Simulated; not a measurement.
# The perfect C wire along [111], 74 atoms a period, H-terminated, part 2 of 2

What gap, if any, does the C wire along [111], 74 atoms a period, H-terminated have, and how does it change with the functional?

DFT PBE, plane waves, PAW; relaxation of a wire's period; PAW set soft_1 (the session's first sound run).

So far. Step 2 (Relaxing the period): The cell's length comes to 6.257 Å with spin left out.

### Step 3. The wire at its relaxed period

This step: DFT PBE, plane waves, PAW; bands of a perfect wire; PAW set soft_1.

At the relaxed period the bands are computed along the axis; those that cross an energy going forward count the channels that a perfect wire would open there.

input.yaml reads:

```yaml
crystal:
  lattice:
    - [16.202, 0.0, 0.0]
    - [0.0, 17.657, 0.0]
    - [0.0, 0.0, 6.2571771106]
  atoms:
    - { symbol: C, position: [0.265446838, 0.375727081, 0.009886379] }
    - { symbol: C, position: [0.421293316, 0.375332855, 0.000297997] }
    - { symbol: C, position: [0.5, 0.25277543, 0.996147047] }
    - { symbol: C, position: [0.5, 0.499988081, 0.999807149] }
    - { symbol: C, position: [0.578706684, 0.375332855, 0.000297997] }
    - { symbol: C, position: [0.65700312, 0.499770306, 0.000298695] }
    - { symbol: C, position: [0.734553162, 0.375727081, 0.009886379] }
    - { symbol: C, position: [0.266681218, 0.376381353, 0.253850994] }
    - { symbol: C, position: [0.265446838, 0.624248602, 0.240113621] }
    - { symbol: C, position: [0.34299688, 0.500205377, 0.249701305] }
    - { symbol: C, position: [0.421703936, 0.375115118, 0.249700002] }
    - { symbol: C, position: [0.421293316, 0.624642828, 0.249702003] }
    - { symbol: C, position: [0.5, 0.251467599, 0.240111434] }
    - { symbol: C, position: [0.5, 0.747200253, 0.253852953] }
    - { symbol: C, position: [0.5, 0.499987602, 0.250192851] }
    - { symbol: C, position: [0.578296064, 0.375115118, 0.249700002] }
    - { symbol: C, position: [0.578706684, 0.624642828, 0.249702003] }
    - { symbol: C, position: [0.65700312, 0.500205377, 0.249701305] }
    - { symbol: C, position: [0.733318782, 0.376381353, 0.253850994] }
    - { symbol: C, position: [0.734553162, 0.624248602, 0.240113621] }
    - { symbol: H, position: [0.209803964, 0.485239616, 0.28307085] }
    - { symbol: H, position: [0.340983449, 0.276754972, 0.2830673] }
    - { symbol: H, position: [0.368821282, 0.737968679, 0.283071141] }
    - { symbol: H, position: [0.631178718, 0.737968679, 0.283071141] }
    - { symbol: H, position: [0.659016551, 0.276754972, 0.2830673] }
    - { symbol: H, position: [0.790196036, 0.485239616, 0.28307085] }
    - { symbol: H, position: [0.211190425, 0.34698462, 0.314669505] }
    - { symbol: H, position: [0.20838659, 0.597428024, 0.296510918] }
    - { symbol: H, position: [0.262231397, 0.683002331, 0.296511059] }
    - { symbol: H, position: [0.446156419, 0.219534963, 0.296508484] }
[... 80 atom lines left out ...]
    - { symbol: C, position: [0.266681218, 0.62359433, 0.996149006] }
    - { symbol: C, position: [0.34299688, 0.499770306, 0.000298695] }
    - { symbol: C, position: [0.421703936, 0.624860565, 0.000299998] }
    - { symbol: C, position: [0.5, 0.748508084, 0.009888566] }
    - { symbol: C, position: [0.578296064, 0.624860565, 0.000299998] }
    - { symbol: C, position: [0.733318782, 0.62359433, 0.996149006] }
kpoints:
  mp_grid: { grid: [1, 1, 13] }
  band_path: { path: ["Γ", Z], npoints: 90 }
scf:
  occupations: { method: fermi_dirac, width: 0.05 }
hamiltonian:
  xc: pbe
  pseudopotentials: { kind: paw, paw: { folder: soft_1 } }
output:
  dos: { e_range: [-5, 4] }
  write_potential: true
  write_density: true
  volumetric_format: npy
```

Started as:

```
$ dft run input.yaml --threads 16 --pin off --max-ram 61440MiB --backend cuda --events-out ev --progress --plain --runs-dir out --max-vram 78GiB
```

Numbers of over 12 decimals in the logs are rounded to 6 here.

What it wrote:

```text
[...]
Crystal: 116 atoms, lattice volume = 1790.045 Å³
Basis set: ecut = 420 eV, 34925 PW (Γ)
Bands: 285, of which v1, the nominal top of the filled ones, is band 169 counted from 1 (168 counted from 0)
Symmetry: 4 space group operations
[...]
k-points: 7 of 13
[...]
SCF iter   1: F=—  HF=-19284.504488 eV  |F-HF|=—  |Δ(HF+E_count)|=         —  Δρ=8.53e-2  dr2=1.34e2  ethr=3.10e-3  ⟨swp⟩=7.3  Hψ=10257  notcnv=0  defer=520
[...]
SCF iter   6: F=—  HF=-19237.543977 eV  |F-HF|=—  |Δ(HF+E_count)|=   4.02e-3  Δρ=2.60e-4  dr2=6.70e-4  ethr=3.70e-6  ⟨swp⟩=2.0  Hψ=2269  notcnv=0  defer=761
[...]
SCF iter   8: F=—  HF=-19237.545023 eV  |F-HF|=—  |Δ(HF+E_count)|=   4.48e-4  Δρ=1.38e-5  dr2=1.56e-6  ethr=2.08e-8  ⟨swp⟩=2.0  Hψ=3175  notcnv=0  defer=761
[...]
SCF iter  10: F=-19237.545026 eV  HF=-19237.545026 eV  |F-HF|=6.40e-10  |Δ(HF+E_count)|=   4.91e-8  Δρ=1.15e-6  dr2=1.97e-8  ethr=2.96e-11  ⟨swp⟩=30.9  Hψ=19245  notcnv=0
SCF 1 converged in 10 iterations: F = -19237.545026 eV  dr2 = 1.97e-8
[...]
NSCF: frozen V_eff on 91 k-points
[...]
SCF converged after 10 iterations
[...]
```

Elapsed: 39 s, on 1 × NVIDIA GB200 with 16 threads of Arm Neoverse V2, shared host; peak memory 2.1 GiB.

This step gave:

* band gap on the path through both edges: 2.869 eV

The electronic bands at the labelled points (eV, zero at the Fermi level; v1 is the highest filled band, c1 the lowest empty one):

```csv
point,v4,v3,v2,v1,c1,c2,c3,c4
Γ,-1.96,-1.86,-1.86,-1.42,1.45,1.74,1.87,2.00
Z,-2.26,-2.26,-2.25,-2.25,2.21,2.32,2.55,2.55
```

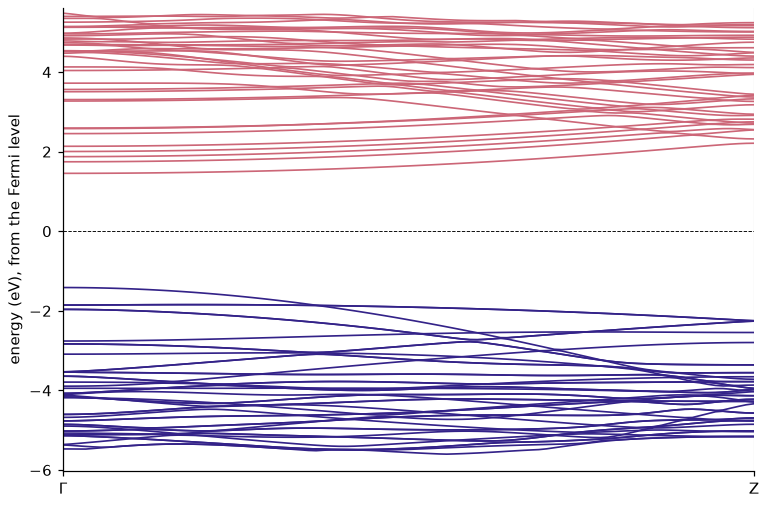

Electronic bands along the path; lines of filled and empty bands in two colours.

The gap is 2.87 eV, with spin left out.

On this path the gap is direct, 2.87 eV, with the valence top at Γ and the conduction bottom at Γ.

### Step 4. Levels at the same atoms, cutoff 500 eV, k-mesh 1×1×10

This step: DFT r2SCAN, plane waves, PAW; bands of a perfect wire at the PBE geometry; PAW set soft_1.

The atoms stay at the PBE geometry and the functional changes. r2SCAN also reads the kinetic-energy density; it often gives larger moments and wider gaps than PBE, at a higher cost. Against the first PBE run of this kind, the cutoff is 500 eV against 420 and the mesh along the wire has 10 points against 13.

Edit input.yaml of step 3 so:

```diff
@@ -44,3 +44,3 @@
 kpoints:
-  mp_grid: { grid: [1, 1, 13] }
+  mp_grid: { grid: [1, 1, 10] }
   band_path: { path: ["Γ", Z], npoints: 90 }
@@ -49,8 +49,3 @@
 hamiltonian:
-  xc: pbe
+  xc: r2scan
   pseudopotentials: { kind: paw, paw: { folder: soft_1 } }
-output:
-  dos: { e_range: [-5, 4] }
-  write_potential: true
-  write_density: true
-  volumetric_format: npy
```

What it wrote:

```text
[...]
Crystal: 116 atoms, lattice volume = 1790.045 Å³
Basis set: ecut = 500 eV, 45501 PW (Γ), exchange–correlation on 480×540×192 points (64 copies of the dense FFT grid, shifted against one another)
Bands: 285, of which v1, the nominal top of the filled ones, is band 169 counted from 1 (168 counted from 0)
Symmetry: 4 space group operations
[...]
k-points: 6 of 10
[...]
SCF iter   1: F=—  HF=-19327.410335 eV  |F-HF|=—  |Δ(HF+E_count)|=         —  Δρ=8.25e-2  dr2=1.23e2  dr2_τ=2.13e1  ethr=3.10e-3  ⟨swp⟩=7.8  Hψ=9412  notcnv=0  defer=415
[...]
SCF iter   6: F=—  HF=-19295.365489 eV  |F-HF|=—  |Δ(HF+E_count)|=   6.78e-3  Δρ=2.06e-4  dr2=4.77e-4  dr2_τ=8.76e-5  ethr=2.86e-6  ⟨swp⟩=2.2  Hψ=2015  notcnv=0  defer=651
[...]
SCF iter   8: F=—  HF=-19295.366421 eV  |F-HF|=—  |Δ(HF+E_count)|=   1.48e-4  Δρ=1.19e-5  dr2=1.29e-6  dr2_τ=2.44e-7  ethr=1.03e-8  ⟨swp⟩=2.0  Hψ=2674  notcnv=0  defer=651
[...]
SCF iter  10: F=-19295.366424 eV  HF=-19295.366424 eV  |F-HF|=8.36e-9  |Δ(HF+E_count)|=   8.87e-8  Δρ=8.98e-7  dr2=1.42e-8  dr2_τ=1.93e-9  ethr=2.96e-11  ⟨swp⟩=6.0  Hψ=6048  notcnv=0
SCF 1 converged in 10 iterations: F = -19295.366424 eV  dr2 = 1.42e-8
[...]
the band table was solved once the SCF had ended and its energy, with any forces and stress, was formed, with the checks that follow a solve (8433 applications of the Hamiltonian). They found nothing against the state; the energy, forces and stress were not computed again (output.eigenvalues in the input reference)
[...]
SCF converged after 10 iterations
[...]
```

It took 42 s on 1 × NVIDIA GB200 with 16 threads; peak memory 3.8 GiB; 6.7 min of CPU time.

Numbers from this step:

```yaml
band_gap_on_the_path_through_both_edges: 3.395 eV
```

The electronic bands at the labelled points (eV, zero at the Fermi level; v1 is the highest filled band, c1 the lowest empty one):

```csv
point,v4,v3,v2,v1,c1,c2,c3,c4
Γ,-2.27,-2.16,-2.16,-1.68,1.72,2.01,2.16,2.26
Z,-2.59,-2.59,-2.58,-2.58,2.48,2.59,2.82,2.83
```

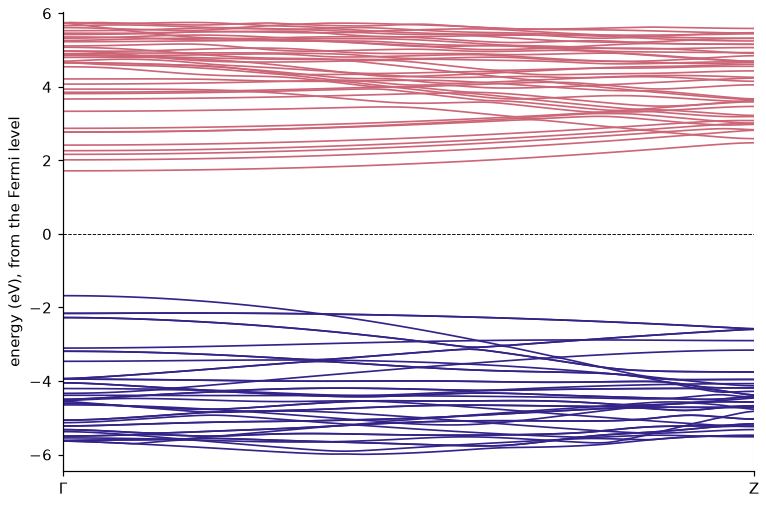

Electronic bands along the path; lines of filled and empty bands in two colours.

The gap is 3.39 eV, against 2.87 eV under PBE at the relaxed period.

### Step 5. Outcome

```
cell length, PBE : 6.257 Å
gap, PBE         : 2.87 eV
gap, r2SCAN      : 3.39 eV
```

What this shows: Under PBE the cell's length is 6.26 Å, and a gap of 2.87 eV makes it a semiconductor. At the relaxed period the wire is gapped under every functional, from 2.87 eV (PBE) to 3.39 eV (r2SCAN). Weak screening in one dimension makes quasiparticle gaps larger than the semilocal gaps, as a rule.

[Logs are printed without paths, hosts, clocks, repeated set-up lines and the standing remarks that a program may print on its own settings, such as how far it seeks lower states.]

[Hosts, paths, dates, database ids (printed as entryN), source tags and the programs' standing remarks are cut or masked in the printed files.]
